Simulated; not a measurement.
# Geometry relaxation of SiH₃BrF₂ (part 1 of 2)

- system: SiH₃BrF₂
- method: RHF/def2-SVP

The input holds or restrains some coordinates. It belongs to a series of runs on one base structure; here: pulled along the bonds that form and break, towards end B. Figures and captions count atoms from 1; the log counts them from 0 in places.

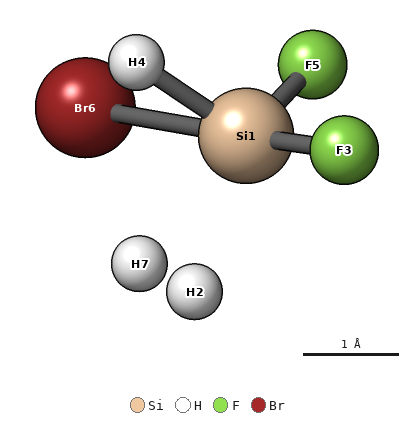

Figure 1. The structure as given in the input (ball-and-stick view, seen at a tilt; atoms are numbered from 1 in the order of the input).

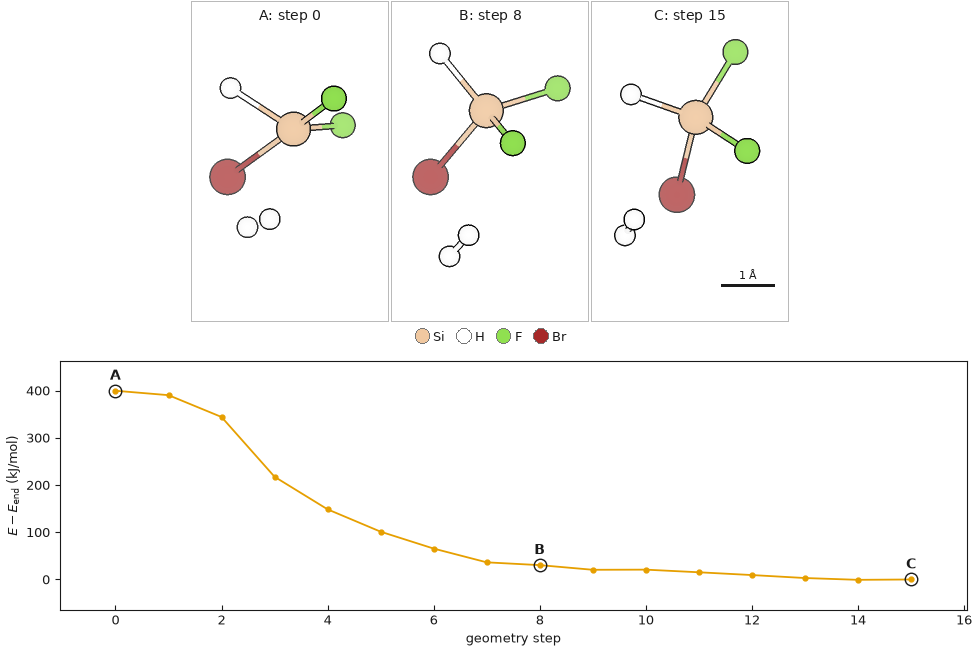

Figure 2. Frames of the restrained relaxation (ball-and-stick view, seen at a tilt) above the curves, on which the letters mark them (the first geometry is step 0 here and step 1 in the log).

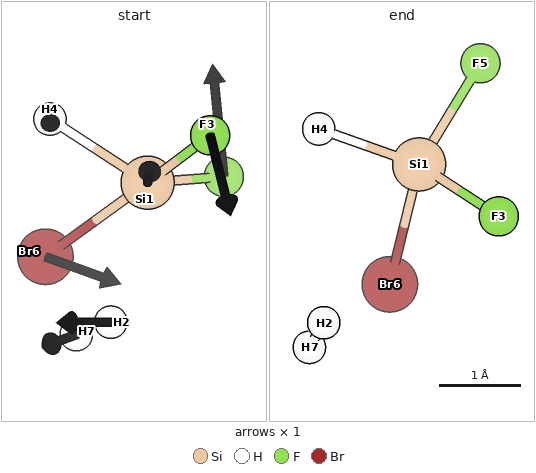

Figure 3. Before (left) and after (right) the restrained relaxation, at one scale (ball-and-stick view, seen at a tilt). The black arrows give the displacements, at true length. Over 15 geometry steps the energy falls by 399.7 kJ/mol. Largest force component: 2.6 eV/Å at the start, 1.5 eV/Å at the end. The largest move after the best rigid fit is that of F5, 1.41 Å. Largest moves by element: F 1.41 Å, Br 1.02 Å, H 0.84 Å, Si 0.62 Å. Among the contacts that change: Si1–Br6 2.610 → 2.272 Å, H2–H7 0.943 → 0.710 Å, Si1–H4 1.459 → 1.450 Å, Si1–F3 1.590 → 1.586 Å. New bonds form: H2–H7 (0.94 → 0.71 Å). Among the angles that change: F3–Si1–Br6 178.9° → 109.5°, H4–Si1–Br6 70.0° → 111.9°, F5–Si1–Br6 70.0° → 107.4°. (Atoms are counted from 1 in the order of the input.)

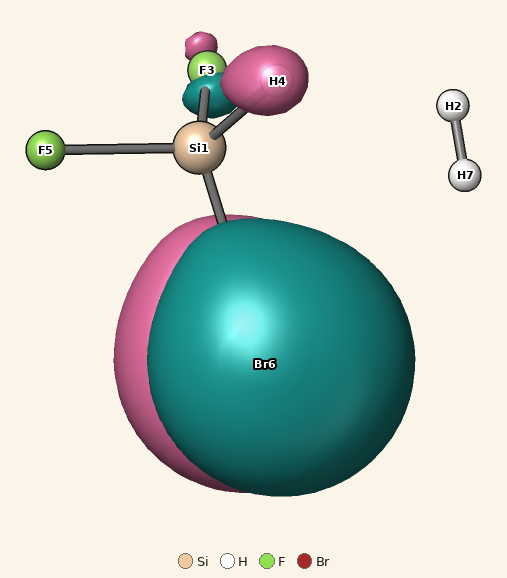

Figure 4. One frontier orbital at ±0.1 Å⁻³ᐟ² (teal and pink are the two phases), seen at a tilt. The HOMO−1, at −12.04 eV.

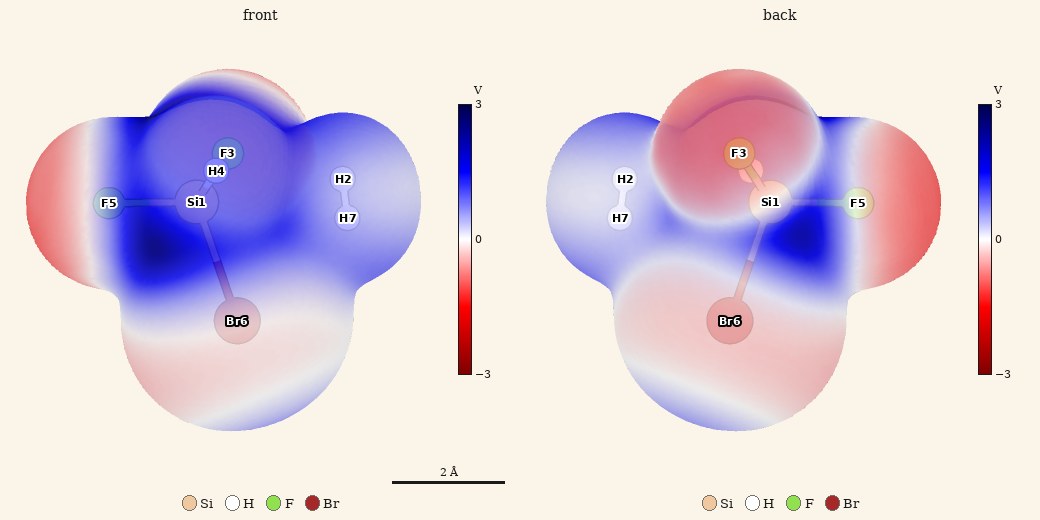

Figure 5. The electrostatic potential painted on the density surface at 0.002 e/bohr³, seen at a tilt and from behind; red is negative and blue positive.

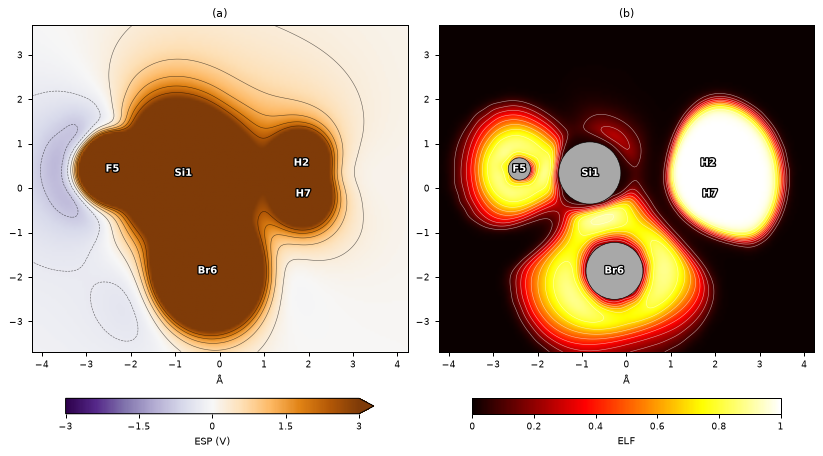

Figure 6. (a) molecular electrostatic potential; (b) electron localisation function on the plane of atoms F5, Si1 and Br6. Grey discs, where drawn, cover atomic cores. Atoms in the plane: Si, H, F and Br. Si–F (1.59 Å): the ELF peaks at about 0.90 between the atoms. Si–Br (2.27 Å): the ELF peaks at about 0.90 between the atoms (a polar covalent bond).

The input that produced these results follows, with the program's output.

The input:
```yaml
crystal:
  periodic: [false, false, false]
  atoms:
    - { symbol: Si, position_ang: [0.0, 0.0, 0.0] }
    - { symbol: H, position_ang: [0.0, 0.0, 1.81] }
    - { symbol: F, position_ang: [1.4994, 0.0, -0.5295] }
    - { symbol: H, position_ang: [-0.6877, 1.1914, -0.4862] }
    - { symbol: F, position_ang: [-0.7489, -1.2974, -0.5295] }
    - { symbol: Br, position_ang: [-2.4768, 0.0, 0.823] }
    - { symbol: H, position_ang: [-0.9371, 0.0, 1.9196] }
basis:
  gaussian: { orbitals: def2-SVP }
hamiltonian:
  xc: hf
relax:
  f_tol: 0.15
  max_steps: 25
  restrain:
    - { distance: [0, 5], at: 2.31, k: 30.0 }
    - { distance: [6, 1], at: 0.66, k: 30.0 }
    - { distance: [0, 1], at: 2.66, k: 30.0 }
    - { distance: [6, 5], at: 2.75, k: 30.0 }
output:
  orbitals: {}
```

Launched with:
```bash
dft run input.yaml --threads 1 --pin off --max-ram 2048MiB --backend cpu --events-out ev --progress --plain --runs-dir out
```

What the program printed:
```
The last accepted step is kept in [file] (removed where the run ends without a failure and the disk answers)
Engine: dft, x86_64-unknown-linux-gnu
Functional definition: HF
  exchange = exact_x
  correlation = 0
942 factors; integrals over basis functions are off by at most 4.1e-4 eV
mean field evaluation 1: about -83301.4163 eV, gradient 3.6e1 eV
mean field evaluation 2: about -83301.4396 eV, gradient 3.6e1 eV
mean field evaluation 4: about -83304.3437 eV, gradient 2.2e0 eV
mean field evaluation 8: about -83304.3673 eV, gradient 9.6e-4 eV
mean field -83304.36728892 eV, -3061.3790321396 hartree, gradient 1.6e-5 eV, S^2 0.000000; 0 other end points of the search recorded, 0 dependent functions left out
the calculation of the forces begins
reference -83304.36728892 eV, -3061.3790321396 hartree; 35, 35 occupied and 58, 58 virtual orbitals, 942 factors
relax step   1: F+E_penalty+E_count = -83304.36728892 eV  Δ(F+E_penalty+E_count) = +0.000e0 eV  max|allowed force component| = 2.635e0 eV/Å  E_restraint = 24.47901746 eV  max|allowed force component, restraints' pulls added| = 2.836e1 eV/Å  Δτ_max = 0.0000 Å  (36 SCF iters, accepted)
  distance Si 0 - Br 5 = 2.6100 Å
  distance H 6 - H 1 = 0.9435 Å
  distance Si 0 - H 1 = 1.8100 Å
  distance H 6 - Br 5 = 1.8903 Å
these checks for a lower state are left out or cut short: starts, cluster_reference, orbital_swaps, neighbouring_geometries, increment
942 factors; integrals over basis functions are off by at most 3.7e-4 eV
mean field evaluation 16: about -83304.4641 eV, gradient 4.2e-4 eV
mean field -83304.46412859 eV, -3061.3825909317 hartree, gradient 2.4e-5 eV, S^2 0.000000; 0 other end points of the search recorded, 0 dependent functions left out
[... from here on the field's lines of each further geometry are left out, up to the last ...]
relax step   2: F+E_penalty+E_count = -83304.46412859 eV  Δ(F+E_penalty+E_count) = -9.684e-2 eV  max|allowed force component| = 2.444e0 eV/Å  E_restraint = 9.93633281 eV  max|allowed force component, restraints' pulls added| = 1.600e1 eV/Å  Δτ_max = 0.1948 Å  (40 SCF iters, accepted)
relax step   3: F+E_penalty+E_count = -83304.94322245 eV  Δ(F+E_penalty+E_count) = -4.791e-1 eV  max|allowed force component| = 4.771e0 eV/Å  E_restraint = 2.00878502 eV  max|allowed force component, restraints' pulls added| = 6.853e0 eV/Å  Δτ_max = 0.1947 Å  (40 SCF iters, accepted)
relax step   4: F+E_penalty+E_count = -83306.25552136 eV  Δ(F+E_penalty+E_count) = -1.312e0 eV  max|allowed force component| = 4.173e0 eV/Å  E_restraint = 0.03080788 eV  max|allowed force component, restraints' pulls added| = 3.953e0 eV/Å  Δτ_max = 0.1943 Å  (32 SCF iters, accepted)
relax step   5: F+E_penalty+E_count = -83306.97040405 eV  Δ(F+E_penalty+E_count) = -7.149e-1 eV  max|allowed force component| = 2.518e0 eV/Å  E_restraint = 0.03506512 eV  max|allowed force component, restraints' pulls added| = 1.280e0 eV/Å  Δτ_max = 0.1948 Å  (32 SCF iters, accepted)
relax step   6: F+E_penalty+E_count = -83307.46083401 eV  Δ(F+E_penalty+E_count) = -4.904e-1 eV  max|allowed force component| = 1.235e0 eV/Å  E_restraint = 0.08768950 eV  max|allowed force component, restraints' pulls added| = 1.898e0 eV/Å  Δτ_max = 0.1953 Å  (32 SCF iters, accepted)
relax step   7: F+E_penalty+E_count = -83307.83152413 eV  Δ(F+E_penalty+E_count) = -3.707e-1 eV  max|allowed force component| = 1.457e0 eV/Å  E_restraint = 0.09283755 eV  max|allowed force component, restraints' pulls added| = 2.018e0 eV/Å  Δτ_max = 0.1952 Å  (32 SCF iters, accepted)
relax step   8: F+E_penalty+E_count = -83308.13320135 eV  Δ(F+E_penalty+E_count) = -3.017e-1 eV  max|allowed force component| = 1.074e0 eV/Å  E_restraint = 0.08450712 eV  max|allowed force component, restraints' pulls added| = 1.378e0 eV/Å  Δτ_max = 0.2000 Å  (32 SCF iters, accepted)
relax step   9: F+E_penalty+E_count = -83308.19450895 eV  Δ(F+E_penalty+E_count) = -6.131e-2 eV  max|allowed force component| = 1.002e0 eV/Å  E_restraint = 0.07614096 eV  max|allowed force component, restraints' pulls added| = 8.620e-1 eV/Å  Δτ_max = 0.0926 Å  (32 SCF iters, accepted)
relax step  10: F+E_penalty+E_count = -83308.29674899 eV  Δ(F+E_penalty+E_count) = -1.022e-1 eV  max|allowed force component| = 1.094e0 eV/Å  E_restraint = 0.14746234 eV  max|allowed force component, restraints' pulls added| = 2.225e0 eV/Å  Δτ_max = 0.1933 Å  (32 SCF iters, accepted)
relax step  11: F+E_penalty+E_count = -83308.29361038 eV  Δ(F+E_penalty+E_count) = +3.139e-3 eV  max|allowed force component| = 1.335e0 eV/Å  E_restraint = 0.07308030 eV  max|allowed force component, restraints' pulls added| = 1.510e-1 eV/Å  Δτ_max = 0.1198 Å  (32 SCF iters, accepted)
relax step  12: F+E_penalty+E_count = -83308.35147727 eV  Δ(F+E_penalty+E_count) = -5.787e-2 eV  max|allowed force component| = 1.263e0 eV/Å  E_restraint = 0.07388767 eV  max|allowed force component, restraints' pulls added| = 1.688e-1 eV/Å  Δτ_max = 0.2000 Å  (32 SCF iters, accepted)
relax step  13: F+E_penalty+E_count = -83308.41233620 eV  Δ(F+E_penalty+E_count) = -6.086e-2 eV  max|allowed force component| = 1.017e0 eV/Å  E_restraint = 0.11022293 eV  max|allowed force component, restraints' pulls added| = 9.960e-1 eV/Å  Δτ_max = 0.1911 Å  (32 SCF iters, accepted)
relax step  14: F+E_penalty+E_count = -83308.47760553 eV  Δ(F+E_penalty+E_count) = -6.527e-2 eV  max|allowed force component| = 1.275e0 eV/Å  E_restraint = 0.07934855 eV  max|allowed force component, restraints' pulls added| = 4.791e-1 eV/Å  Δτ_max = 0.2000 Å  (31 SCF iters, accepted)
relax step  15: F+E_penalty+E_count = -83308.51718718 eV  Δ(F+E_penalty+E_count) = -3.958e-2 eV  max|allowed force component| = 1.326e0 eV/Å  E_restraint = 0.07423284 eV  max|allowed force component, restraints' pulls added| = 3.288e-1 eV/Å  Δτ_max = 0.1996 Å  (32 SCF iters, accepted)
the calculation of the forces begins
reference -83308.50963590 eV, -3061.5312605832 hartree; 35, 35 occupied and 58, 58 virtual orbitals, 942 factors
```

Timing: the run behind this (7 atoms in its input) took 31 s on one thread of Intel Xeon Platinum 8488C (Sapphire Rapids), with a peak memory of 0.2 GiB. The host was shared with other jobs. The program was a development build.
